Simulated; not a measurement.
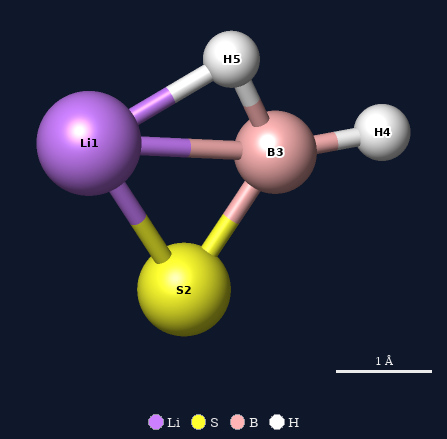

Fig. 1: The structure as given in the input (ball-and-stick view, seen at a tilt; atoms are numbered from 1 in the order of the input). Sticks mark near contacts.

**LiBH2S: nudged elastic band (part 1 of 2)**

System: LiBH2S.
Method: UKS PBE-D4/def2-SVP.

The run did not end well. It belongs to a series of runs on one base structure; here: band between the two ends.

### Input
```yaml
crystal:
  periodic: [false, false, false]
  atoms:
    - { symbol: Li, position_ang: [1.03932, -0.386733, 1.273423] }
    - { symbol: S, position_ang: [-0.487102, -1.474061, 0.161393] }
    - { symbol: B, position_ang: [-0.270281, 0.181256, -0.368122] }
    - { symbol: H, position_ang: [-0.870386, 0.748312, -1.260769] }
    - { symbol: H, position_ang: [0.588448, 0.931216, 0.194076] }
magnetization:
  spin_polarized: true
basis:
  gaussian: { orbitals: def2-SVP }
hamiltonian:
  xc: pbe
  dispersion: d4
neb:
  order_check: false
  images: 9
  f_tol: 0.03
  max_iterations: 37
  final_atoms:
    - { symbol: Li, position_ang: [1.16142263, -0.99197406, 1.67811754] }
    - { symbol: S, position_ang: [-0.91724401, 0.18587922, -1.0518073] }
    - { symbol: B, position_ang: [0.35443332, 0.37645969, 0.20156884] }
    - { symbol: H, position_ang: [-1.32851097, -1.11264668, -0.89268335] }
    - { symbol: H, position_ang: [0.72989802, 1.54227183, 0.06480528] }
  initial_path:
    images:
      - { positions_ang: [[1.03932, -0.386733, 1.273423], [-0.487102, -1.474061, 0.161393], [-0.270281, 0.181256, -0.368122], [-0.870386, 0.748312, -1.260769], [0.588448, 0.931216, 0.194076]] }
      - { positions_ang: [[1.03075937, -0.55773155, 1.34182403], [-0.46553687, -1.35126659, 0.12856083], [-0.2356219, 0.30344627, -0.38793875], [-0.94261276, 0.56958824, -1.25561336], [0.61301116, 1.03595363, 0.17316826]] }
      - { positions_ang: [[1.02219874, -0.72873009, 1.41022505], [-0.44397174, -1.22847218, 0.09572865], [-0.2009628, 0.42563654, -0.40775549], [-1.01483951, 0.39086448, -1.25045773], [0.63757431, 1.14069125, 0.15226052]] }
      - { positions_ang: [[1.0136381, -0.89972864, 1.47862608], [-0.42240661, -1.10567776, 0.06289648], [-0.1663037, 0.54782681, -0.42757224], [-1.08706627, 0.21214071, -1.24530209], [0.66213747, 1.24542888, 0.13135278]] }
      - { positions_ang: [[1.00507747, -1.07072718, 1.54702711], [-0.40084148, -0.98288335, 0.0300643], [-0.1316446, 0.67001708, -0.44738899], [-1.15929302, 0.03341695, -1.24014646], [0.68670063, 1.35016651, 0.11044503]] }
      - { positions_ang: [[0.99651684, -1.24172573, 1.61542814], [-0.37927634, -0.86008894, -0.00276787], [-0.0969855, 0.79220735, -0.46720574], [-1.23151978, -0.14530681, -1.23499082], [0.71126378, 1.45490413, 0.08953729]] }
      - { positions_ang: [[1.029498, -1.1917754, 1.62796602], [-0.48686988, -0.65089531, -0.21257576], [-0.00670173, 0.70905782, -0.33345082], [-1.25091802, -0.33877478, -1.16652933], [0.71499063, 1.47237767, 0.08459089]] }
      - { positions_ang: [[1.06247916, -1.14182506, 1.6405039], [-0.59446341, -0.44170168, -0.42238364], [0.08358203, 0.62590828, -0.19969591], [-1.27031625, -0.53224276, -1.09806784], [0.71871748, 1.48985121, 0.07964449]] }
      - { positions_ang: [[1.09546032, -1.09187473, 1.65304178], [-0.70205694, -0.23250804, -0.63219153], [0.17386579, 0.54275875, -0.06594099], [-1.28971449, -0.72571073, -1.02960634], [0.72244432, 1.50732475, 0.07469809]] }
      - { positions_ang: [[1.12844148, -1.0419244, 1.66557966], [-0.80965047, -0.02331441, -0.84199942], [0.26414956, 0.45960922, 0.06781392], [-1.30911273, -0.9191787, -0.96114485], [0.72617117, 1.52479829, 0.06975168]] }
      - { positions_ang: [[1.16142263, -0.99197406, 1.67811754], [-0.91724401, 0.18587922, -1.0518073], [0.35443332, 0.37645969, 0.20156884], [-1.32851097, -1.11264668, -0.89268335], [0.72989802, 1.54227183, 0.06480528]] }
```

Run as:
```bash
dft run input.yaml --threads 1 --pin off --max-ram 2048MiB --backend cpu --events-out ev --progress --plain --runs-dir out
```

### Output
```
Engine: dft, aarch64-unknown-linux-gnu
Functional definition: PBE
  parameter kappa = 0.804
  parameter beta = 0.06672455060314922
  exchange = pbe_x(kappa = kappa, mu = beta*pi^2/3)
  correlation = pbe_c(beta = beta)
611 factors; their error is unknown
mean field evaluation 1: about -11736.3186 eV, gradient 2.2e1 eV
mean field evaluation 2: about -11732.4267 eV, gradient 3.1e1 eV
mean field evaluation 4: about -11739.8675 eV, gradient 2.5e0 eV
mean field evaluation 8: about -11739.8730 eV, gradient 1.3e-2 eV
mean field -11739.87302379 eV, -431.4323760524 hartree, gradient 5.9e-5 eV, S^2 0.000000; 0 other end points of the search recorded, 0 dependent functions left out
the calculation of the forces begins
reference -11739.87310415 eV, -431.4323790058 hartree; 13, 13 occupied and 38, 38 virtual orbitals, 611 factors
611 factors; their error is unknown
mean field evaluation 16: about -11737.0022 eV, gradient 7.7e0 eV
mean field -11737.44738157 eV, -431.3432353451 hartree, gradient 2.0e-5 eV, S^2 0.000000; 1 other end points of the search recorded, 0 dependent functions left out
[... from here on the field's lines of each further geometry are left out, up to the last ...]
NEB iter   1: max|band force component| = 3.480e1 eV/Å  barrier→ = 19.6202 eV  barrier← = 17.1928 eV  Δτ_max = 0.1993 Å  (997 SCF iters)
NEB iter   2: max|band force component| = 1.305e1 eV/Å  barrier→ = 9.4449 eV  barrier← = 7.0175 eV  Δτ_max = 0.2000 Å  (412 SCF iters)
NEB iter   3: max|band force component| = 6.525e0 eV/Å  barrier→ = 5.5403 eV  barrier← = 3.1129 eV  Δτ_max = 0.2000 Å  (367 SCF iters)
NEB iter   4: max|band force component| = 3.327e0 eV/Å  barrier→ = 4.6436 eV  barrier← = 2.2163 eV  Δτ_max = 0.1915 Å  (416 SCF iters)
NEB iter   5: max|band force component| = 1.745e0 eV/Å  barrier→ = 4.8177 eV  barrier← = 2.3903 eV  Δτ_max = 0.2000 Å  (359 SCF iters)
NEB iter   6: max|band force component| = 1.293e0 eV/Å  barrier→ = 4.4715 eV  barrier← = 2.0441 eV  Δτ_max = 0.2000 Å  (482 SCF iters)
NEB iter   7: max|band force component| = 1.580e0 eV/Å  barrier→ = 4.7850 eV  barrier← = 2.3576 eV  Δτ_max = 0.1022 Å  (359 SCF iters)
NEB iter   8: max|band force component| = 1.643e0 eV/Å  barrier→ = 4.4027 eV  barrier← = 1.9753 eV  Δτ_max = 0.0506 Å  (378 SCF iters)
NEB iter   9: max|band force component| = 1.259e0 eV/Å  barrier→ = 4.2218 eV  barrier← = 1.7944 eV  Δτ_max = 0.0501 Å  (351 SCF iters)
NEB iter  10: max|band force component| = 8.044e-1 eV/Å  barrier→ = 4.1037 eV  barrier← = 1.6764 eV  Δτ_max = 0.1015 Å  (348 SCF iters)
NEB iter  11: max|band force component| = 8.462e-1 eV/Å  barrier→ = 4.0174 eV  barrier← = 1.5900 eV  Δτ_max = 0.1968 Å  (355 SCF iters)
NEB iter  12: max|band force component| = 1.171e0 eV/Å  barrier→ = 3.9346 eV  barrier← = 1.5072 eV  Δτ_max = 0.1031 Å  (359 SCF iters)
NEB iter  13: max|band force component| = 7.604e-1 eV/Å  barrier→ = 3.9427 eV  barrier← = 1.5153 eV  Δτ_max = 0.1017 Å  (603 SCF iters)
NEB iter  14: max|band force component| = 8.682e-1 eV/Å  barrier→ = 3.9563 eV  barrier← = 1.5290 eV  Δτ_max = 0.1022 Å  (404 SCF iters)
NEB iter  15: max|band force component| = 5.049e-1 eV/Å  barrier→ = 3.9564 eV  barrier← = 1.5290 eV  Δτ_max = 0.1996 Å  (403 SCF iters)
NEB iter  16: max|band force component| = 1.382e0 eV/Å  barrier→ = 4.0851 eV  barrier← = 1.6577 eV  Δτ_max = 0.1993 Å  (407 SCF iters)
NEB iter  17: max|band force component| = 1.051e0 eV/Å  barrier→ = 4.2141 eV  barrier← = 1.7868 eV  Δτ_max = 0.1655 Å  (388 SCF iters)
NEB iter  18: max|band force component| = 5.463e-1 eV/Å  barrier→ = 4.0559 eV  barrier← = 1.6285 eV  Δτ_max = 0.1923 Å  (447 SCF iters)
NEB iter  19: max|band force component| = 1.076e0 eV/Å  barrier→ = 4.0300 eV  barrier← = 1.6026 eV  Δτ_max = 0.0996 Å  (395 SCF iters)
NEB iter  20: max|band force component| = 8.117e-1 eV/Å  barrier→ = 4.0133 eV  barrier← = 1.5859 eV  Δτ_max = 0.1012 Å  (354 SCF iters)
NEB iter  21: max|band force component| = 5.066e-1 eV/Å  barrier→ = 4.0463 eV  barrier← = 1.6189 eV  CI = image 6  Δτ_max = 0.0809 Å  (388 SCF iters)
NEB iter  22: max|band force component| = 3.917e-1 eV/Å  barrier→ = 4.0271 eV  barrier← = 1.5997 eV  CI = image 6  Δτ_max = 0.1011 Å  (379 SCF iters)
NEB iter  23: max|band force component| = 7.052e-1 eV/Å  barrier→ = 4.0139 eV  barrier← = 1.5866 eV  CI = image 6  Δτ_max = 0.0999 Å  (481 SCF iters)
NEB iter  24: max|band force component| = 4.171e-1 eV/Å  barrier→ = 4.0094 eV  barrier← = 1.5820 eV  CI = image 6  Δτ_max = 0.1827 Å  (463 SCF iters)
NEB iter  25: max|band force component| = 6.212e-1 eV/Å  barrier→ = 4.0075 eV  barrier← = 1.5802 eV  CI = image 6  Δτ_max = 0.1958 Å  (433 SCF iters)
NEB iter  26: max|band force component| = 9.394e-1 eV/Å  barrier→ = 4.0053 eV  barrier← = 1.5780 eV  CI = image 6  Δτ_max = 0.2000 Å  (509 SCF iters)
NEB iter  27: max|band force component| = 8.556e-1 eV/Å  barrier→ = 4.0053 eV  barrier← = 1.5779 eV  CI = image 6  Δτ_max = 0.1981 Å  (351 SCF iters)
NEB iter  28: max|band force component| = 9.162e-1 eV/Å  barrier→ = 4.0055 eV  barrier← = 1.5782 eV  CI = image 6  Δτ_max = 0.1902 Å  (404 SCF iters)
NEB iter  29: max|band force component| = 1.019e0 eV/Å  barrier→ = 4.0073 eV  barrier← = 1.5799 eV  CI = image 6  Δτ_max = 0.2000 Å  (402 SCF iters)
NEB iter  30: max|band force component| = 2.580e0 eV/Å  barrier→ = 4.0984 eV  barrier← = 1.6710 eV  CI = image 3  Δτ_max = 0.2000 Å  (354 SCF iters)
NEB iter  31: max|band force component| = 1.904e0 eV/Å  barrier→ = 4.3291 eV  barrier← = 1.9018 eV  CI = image 6  Δτ_max = 0.2000 Å  (439 SCF iters)
NEB iter  32: max|band force component| = 2.264e0 eV/Å  barrier→ = 4.2362 eV  barrier← = 1.8088 eV  CI = image 3  Δτ_max = 0.2000 Å  (386 SCF iters)
NEB iter  33: max|band force component| = 1.671e0 eV/Å  barrier→ = 4.1557 eV  barrier← = 1.7283 eV  CI = image 3  Δτ_max = 0.2000 Å  (431 SCF iters)
NEB iter  34: max|band force component| = 1.262e0 eV/Å  barrier→ = 4.0343 eV  barrier← = 1.6069 eV  CI = image 3  Δτ_max = 0.2000 Å  (392 SCF iters)
NEB iter  35: max|band force component| = 9.156e-1 eV/Å  barrier→ = 3.7836 eV  barrier← = 1.3563 eV  CI = image 3  Δτ_max = 0.2000 Å  (340 SCF iters)
NEB iter  36: max|band force component| = 7.720e-1 eV/Å  barrier→ = 3.6531 eV  barrier← = 1.2257 eV  CI = image 3  Δτ_max = 0.2000 Å  (416 SCF iters)
the calculation of the forces begins
reference -11737.13867738 eV, -431.3318906753 hartree; 13, 13 occupied and 38, 38 virtual orbitals, 611 factors
these checks for a lower state are left out or cut short: starts, cluster_reference, orbital_swaps, neighbouring_geometries, increment
611 factors; their error is unknown
mean field -11736.76405522 eV, -431.3181235649 hartree, gradient 6.5e-6 eV, S^2 0.045595; 1 other end points of the search recorded, 0 dependent functions left out
the calculation of the forces begins
reference -11736.76412174 eV, -431.3181260096 hartree; 13, 13 occupied and 38, 38 virtual orbitals, 611 factors
NEB iter  37: max|band force component| = 8.138e-1 eV/Å  barrier→ = 3.8196 eV  barrier← = 1.3922 eV  CI = image 3  Δτ_max = 0.1998 Å  (374 SCF iters)
```

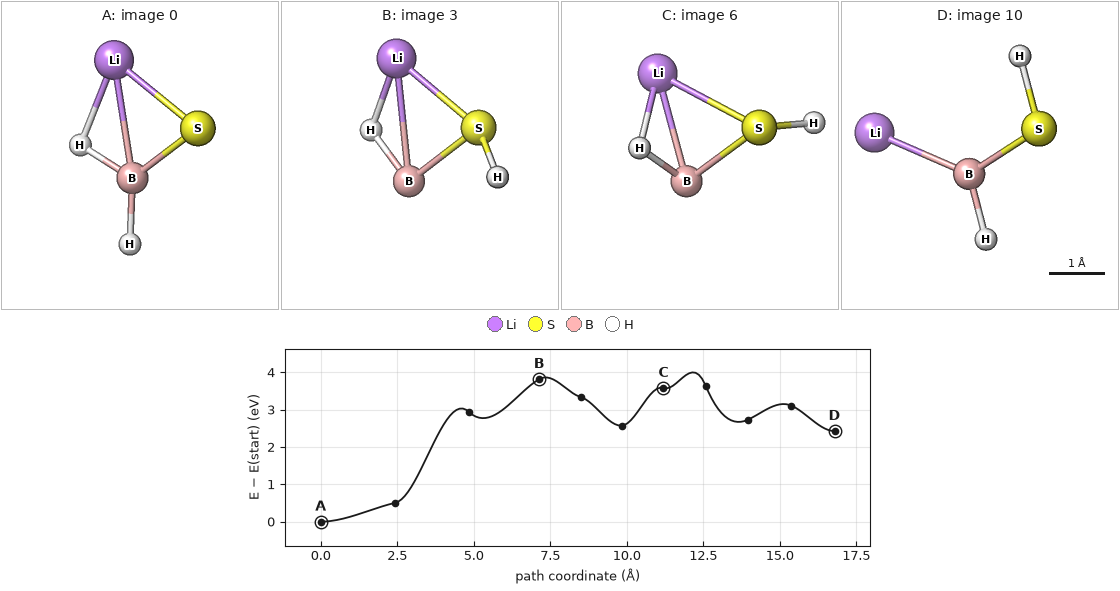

Fig. 2: Images of the last band (counted from 0; ball-and-stick, seen at a tilt) above the energy along the path; the line is a cubic interpolation that uses the forces. The highest image is number 3, 3.820 eV above the start and 1.392 eV above the end (the climbing image); the end lies 2.427 eV above the start. The path is 16.79 Å long. The band had not converged after 37 iterations.

The PBE-D4/def2-SVP path search behind this (5 atoms in its input) lasted 25 min of wall time on one thread of Arm Neoverse N1, with a peak memory of 0.13 GiB. The host was shared, so the time is rough. The program was a development build.
